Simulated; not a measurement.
```sh
dft run in.yaml --threads 2 --pin off --events-out ev --progress --plain --max-ram 4352MiB
```

```yaml
crystal:
  periodic: [false, false, false]
  atoms:
    - {symbol: N, position_ang: [-0.439302, -0.679843, 0.521010]}
    - {symbol: C, position_ang: [0.386695, 0.017805, -0.173267]}
    - {symbol: Si, position_ang: [1.587023, 0.826224, -1.080946]}
    - {symbol: H, position_ang: [0.529735, 1.924594, -1.171750]}
    - {symbol: H, position_ang: [-1.101588, -1.318835, 0.095307]}
    - {symbol: H, position_ang: [-0.491067, -0.612440, 1.531425]}
basis:
  gaussian: {orbitals: def2-TZVPP}
hamiltonian: {xc: r2scan, dispersion: d4}
```

Work out the structure from the coordinates.

It has 6 atoms: 1 carbon, 3 hydrogen, 1 nitrogen and 1 silicon (CH₃NSi). The point group is Cs. Coordination: 1 N trigonal planar; 1 C linear; 1 Si bent.

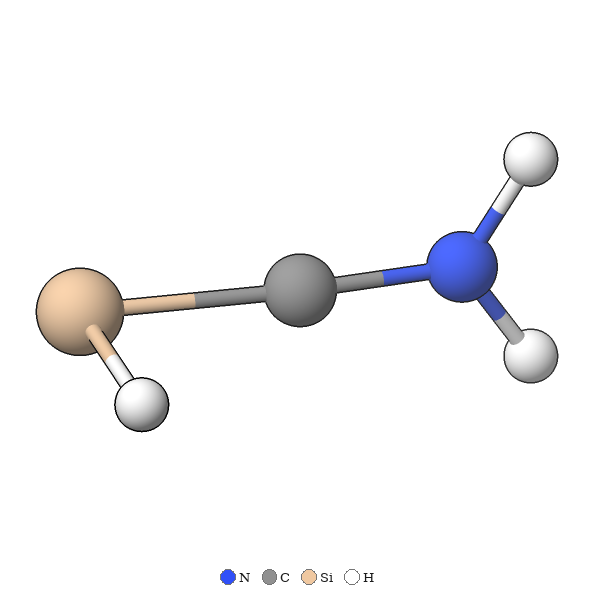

The r2SCAN-D4/def2-TZVPP run behind this (6 atoms in its input) took 2 s on 2 threads of Intel Xeon Platinum 8259CL. The host was shared with other jobs. The program was a development build.
